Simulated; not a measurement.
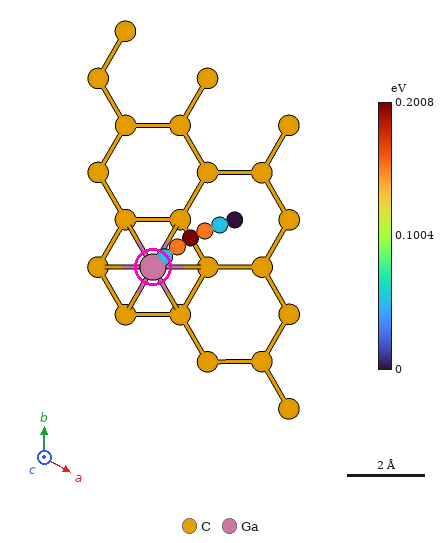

NEB run on Ga on graphene monolayer (19 atoms in the cell). Images are numbered from 0 (start) to 6 (end). The start is drawn whole; smaller spheres mark the moving atoms (Ga) in the later images, joined by lines and coloured by the energy of the image relative to the start. Style: ball-and-stick. Shown: the simulation cell, with the vacuum cut short (origin moved), along the c axis. The moving atom is ringed, with any periodic copies. Bonds to atoms that aren't drawn are left out.

All numbers below come from an electronic-structure code, DFT LDA, scalar-relativistic, plane waves, PAW. Set-up: plane-wave cutoff 420 eV; k-point mesh 2 × 2 × 1; Gaussian smearing 0.02 eV; spin collinear; 5 movable images; climbing image; force threshold 0.05 eV/Å; iteration limit 80; starting path by image-dependent pair potential.

Q: Describe the path and its energy.

A: The adsorbate starts on a hollow site and hops by a lattice vector of the surface; other mechanisms, such as exchange with a surface atom, weren't searched. The Ga atom travels furthest, 2.47 Å from end to end, on a path that bends up to 0.18 Å away from the straight line. At the highest image its nearest neighbour (C) is 2.27 Å away, against 2.53 Å at the start, and the surrounding atoms stand up to 0.05 Å off the mean of their end positions. The barrier is about 0.201 eV in both directions, with image 3 at the top; the ends have the same energy. The band converged in 4 iterations. The largest component of the band force went from 1.1 to 0.035 eV/Å. The climbing image converged on the top of the path. A check of its curvatures didn't confirm a first-order saddle.

Limits of the set-up: the k-point mesh may be coarse for a cell with partly filled bands; the periodic images lie only 7.4 Å apart, so the values are limited by the cell's size.

Time and hardware: the LDA path search behind this (19 atoms in its input) took 1.9 min (wall time) on 2 threads of Intel Xeon Platinum 8581C (Emerald Rapids), with a peak memory of 1.8 GiB. Command: `dft run input.yaml --threads 2 --pin off --max-ram 5120MiB --backend cpu --events-out ev --progress --plain --runs-dir out`. The host was shared, and the program was a development build.
